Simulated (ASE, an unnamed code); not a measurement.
# Settings and their price: twisted 1T-ZrS2 monolayer on bilayer, 27.80° (117 atoms)

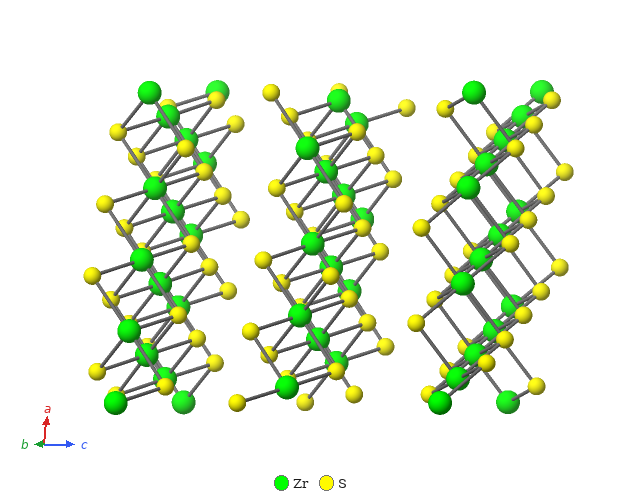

The cell (zirconium green, sulfur yellow). Bonds to atoms that aren't drawn are left out. Some periodic images of atoms are drawn too.

The cell holds 117 atoms: 39 Zr and 78 S. Cell: a = 13.196 Å, b = 13.196 Å, c = 27.090 Å, α = 90.0°, β = 90.0°, γ = 120.0°. It derives from ZrS2 (1T-ZrS2). 1T-ZrS2 (a = 3.66 Å) under 1T-ZrS2 (a = 3.66 Å), monolayer on bilayer, commensurate cell of 13 unit cells a layer, twist 27.80 deg; facing planes 3.11, 3.22 Å apart; 12 Å of vacuum; layers as built, displaced by a Gaussian of 0.01 Å. Regions: layer 1, 39 atoms (13 Zr and 26 S); layer 2, 39 atoms (13 Zr and 26 S); layer 3, 39 atoms (13 Zr and 26 S). Vacuum lies along c.

Geometry: as built.

Reference run: Kohn-Sham DFT, PBE+D3(BJ), PAW (set soft_2), plane waves (unnamed code), cutoff 420 eV, Γ point, gaussian smearing of 0.025 eV.

* r.m.s. force component: 0.1113 eV/Å
* gap (highest filled to lowest empty level): 1.486 eV
* SCF cycles: 10
* time: 2.4 min on 4 threads of Arm Neoverse V1, shared host

**Question.** The same geometry is run again with each of these changes. How far do the results move, and how long does each run take?
- dispersion D4
- k-mesh 2×2×1
- cutoff 250 eV
- functional r2SCAN+D3(BJ) (500 eV)
- cutoff 200 eV
- accuracy high
- scf.mixing.preconditioner = "ldos"

Each row is set against the plane-wave reference (Kohn-Sham DFT, PBE+D3(BJ), PAW (set soft_2), plane waves; r.m.s. force component 0.111 eV/Å). Energies are set beside the reference only for runs with its functional, potentials and electron count. Times are for 4 threads of Arm Neoverse V1, shared host. The reference's time includes grids, which some other runs skip.

| run | Δ force, r.m.s. (meV/Å) | share of r.m.s. force (%) | Δ energy (meV/atom) | Δ gap (eV) | cycles | time | host memory (GiB) |
| --- | --- | --- | --- | --- | --- | --- | --- |
| reference | - | - | - | - | 10 | 2.4 min | 5.8 |
| dispersion D4 | 12.1 | 10.9 | - | 0 | 10 | 2.2 min | 5.8 |
| k-mesh 2×2×1 | 22.2 | 19.9 | -4.12 | -0.514 | 12 | 17 min | 13 |
| cutoff 250 eV | 33.4 | 30.0 | 115 | -0.0077 | 10 | 65 s | 3.0 |
| functional r2SCAN+D3(BJ) (500 eV) | 43.0 | 38.6 | - | 0.339 | 10 | 4.4 min | 12 |
| cutoff 200 eV | 45.4 | 40.8 | 661 | -0.029 | 11 | 59 s | 2.3 |
| accuracy high | 0.001 | 7.0e-4 | 0 | 0 | 10 | 2.3 min | 6.2 |
| scf.mixing.preconditioner = "ldos" | 0.008 | 0.0075 | 0 | 0 | 13 | 2.7 min | 5.8 |

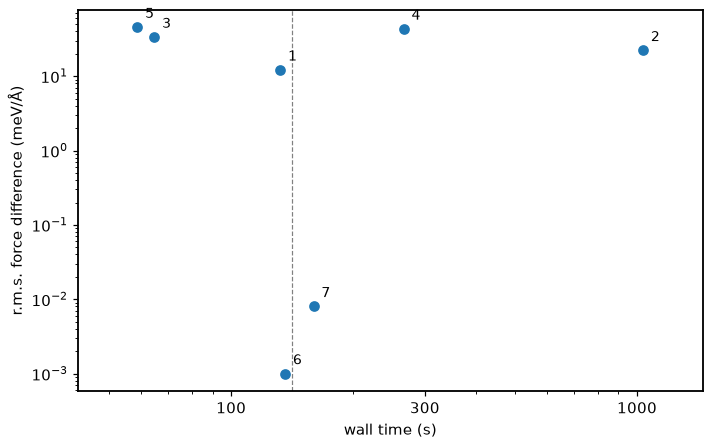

Force difference from the reference against wall time; the dashed line marks the reference's time. Points: 1 dispersion D4; 2 k-mesh 2×2×1; 3 cutoff 250 eV; 4 functional r2SCAN+D3(BJ) (500 eV); 5 cutoff 200 eV; 6 accuracy high; 7 scf.mixing.preconditioner = "ldos".

Accuracy high had no effect here: forces stay within 0.002 meV/Å and the energy within 0.002 meV/atom. Among the changes of functional, dispersion, potentials or spin set against this reference, functional r2SCAN+D3(BJ) (500 eV) moves the forces most, by 43 meV/Å r.m.s. (39 %). Among numerical settings that move the forces the force difference runs from 0.008 meV/Å (scf.mixing.preconditioner = "ldos") to 45 meV/Å (cutoff 200 eV). The tighter setting k-mesh 2×2×1 moves forces by 20 %, so the reference isn't converged in that respect. 

[Hosts, paths, dates, database ids (printed as entryN), source tags and the programs' standing remarks are cut or masked in the printed files.]
